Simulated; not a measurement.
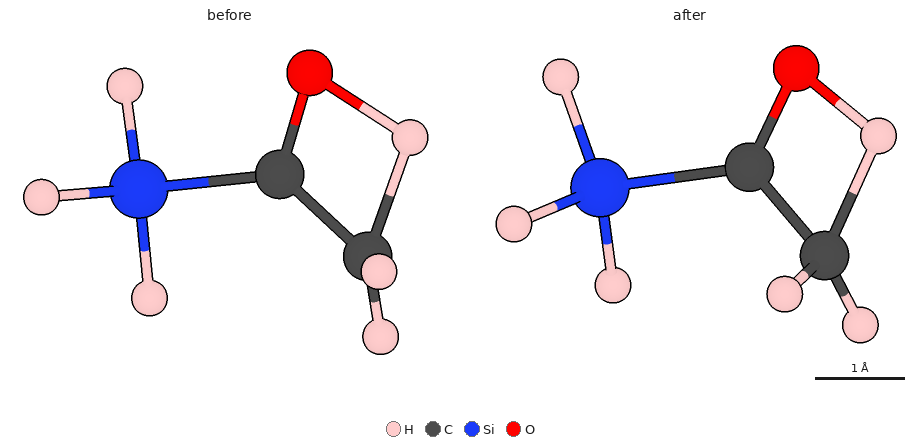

The structure of C$_{2}$H$_{6}$OSi before (left) and after (right) a constrained relaxation, at one scale.

Style: ball-and-stick. Shown at a tilt.

The reaction that was planned forms H1–O5 and breaks H1–C2 (atoms numbered from 1 in input order).

Computed with an electronic-structure code, RKS PBE0-D4/def2-SVP. Settings: held fixed: the distance between atoms 1 (H) and 5 (O), the distance between atoms 1 (H) and 2 (C), counting from 1; force threshold 0.04 eV/Å; at most 150 steps.

Describe what moved and what it gained.

Answer. The energy falls by 0.275 eV in 15 geometry steps. The largest force component left free by the constraints goes from 1.3 to 0.033 eV/Å. The atom that moves furthest after the best rigid fit is an H atom (0.67 Å). By element the largest moves are H 0.67 Å, O 0.59 Å, C 0.25 Å, Si 0.04 Å. Near-neighbour distances that change, for instance: C–C 1.400 → 1.478 Å, C–O 1.292 → 1.240 Å, H–Si 1.461 → 1.489 Å, C–Si 1.894 → 1.918 Å. Among the angles between lasting bonds that change: C–C–H 122.0° → 114.9°, C–C–Si 131.7° → 129.4°. Among other motions, groups turn about C–Si by about 35°.

Run time: the PBE0-D4/def2-SVP run behind this (10 atoms in its input) needed 14 s of wall time on 4 threads of Arm Neoverse V2. The command was `dft run in.yaml --threads 4 --pin off --events-out ev --progress --plain --max-ram 9574MiB`. The host was shared, so the time is rough. The program was a development build.
